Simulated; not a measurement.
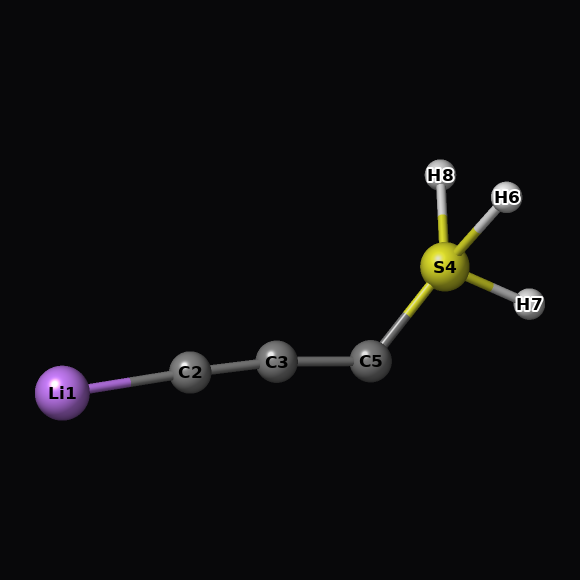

The atoms are numbered. The computed structure is the end point of a PBE-D4/def2-SVP optimisation. No frequency run is at hand to confirm it as a minimum.

Give these bond angles: Li1–C2–C3, C2–C3–C5, C5–S4–H7, C5–S4–H6, H6–S4–H8, H6–S4–H7, C3–C5–S4.

```tsv
angle	degrees
Li1–C2–C3	178.1
C2–C3–C5	173.7
C5–S4–H7	106.9
C5–S4–H6	133.5
H6–S4–H8	85.4
H6–S4–H7	92.7
C3–C5–S4	128.7
```

Cost: the calculation behind this (8 atoms in its input) took 35 s of wall time on 2 threads of Intel Xeon Platinum 8259CL. The host was shared, so the time is rough. The program was a development build.
